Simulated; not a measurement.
**GaH₃: single-point calculation**

The run: single-point calculation of GaH₃. Method and program: PBE/STO-3G, RKS.

A bond length was changed on purpose from its optimised value.

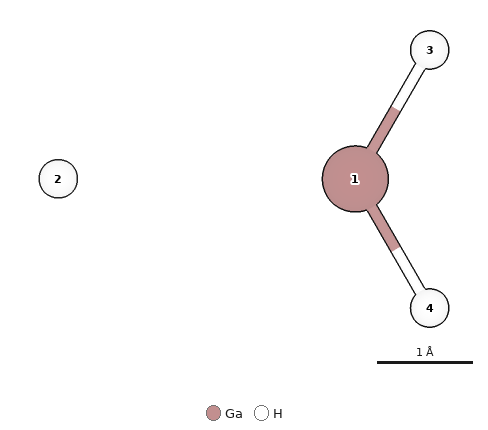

Fig. 1: The input geometry (ball-and-stick view, seen on its broad side; atoms are numbered from 1 in the order of the input). Sticks mark near contacts.

### Results in brief

| quantity | value |
| --- | --- |
| outcome | converged |
| total energy | −1903.437657 hartree |
| basis functions | 21 |
| SCF solution under orbital rotations | stable |
| hardware | 1 thread of Arm Neoverse V1, 24 GiB of memory available, shared host |
| wall time | 4.5 s |
| peak memory | 0.084 GiB |

### The input
```yaml
crystal:
  periodic: [false, false, false]
  atoms:
    - {symbol: Ga, position_ang: [-1.225625, -0.373607, -0.896918]}
    - {symbol: H, position_ang: [1.252400, 0.343800, 0.887700]}
    - {symbol: H, position_ang: [-1.791125, -1.836507, -0.902018]}
    - {symbol: H, position_ang: [-1.897425, 0.729993, -1.786018]}
basis:
  gaussian:
    orbitals: STO-3G
hamiltonian:
  xc: pbe
accuracy: high
```

Launch command:
```bash
dft run run.yaml --threads 1 --pin off --max-ram 2610MiB --events-out events.jsonl --progress --plain --runs-dir runs
```

### Output
```
Functional definition: PBE
  name "PBE"
  parameter kappa = 0.804
  parameter beta = 0.06672455060314922
  exchange = pbe_x(kappa = kappa, mu = beta*pi^2/3)
  correlation = pbe_c(beta = beta)
255 factors; integrals over basis functions are off by at most 5.6e-9 eV
mean field evaluation 1: about -51181.8572 eV, gradient 2.2e2 eV
mean field evaluation 2: about -51742.9866 eV, gradient 6.2e1 eV
mean field evaluation 4: about -51216.2296 eV, gradient 2.9e2 eV
mean field evaluation 8: about -51791.1039 eV, gradient 2.4e1 eV
mean field evaluation 16: about -51795.1569 eV, gradient 1.3e0 eV
mean field evaluation 32: about -51795.1769 eV, gradient 1.5e-8 eV
mean field evaluation 64: about -51795.1641 eV, gradient 1.3e-1 eV
mean field evaluation 96: about -51779.6886 eV, gradient 6.0e1 eV
mean field evaluation 128: about -51795.1601 eV, gradient 3.1e-1 eV
mean field evaluation 160: about -51753.1037 eV, gradient 7.7e1 eV
mean field evaluation 192: about -51784.4666 eV, gradient 2.7e1 eV
mean field -51795.17728880 eV, -1903.4376573312 hartree, gradient 9.6e-9 eV, S^2 0.000000; 14 other end points of the search recorded, 0 dependent functions left out
reference -51795.17729070 eV, -1903.4376574010 hartree; 17, 17 occupied and 4, 4 virtual orbitals, 255 factors
Total energy: -51795.17729070 eV, -1903.4376574010 hartree
```
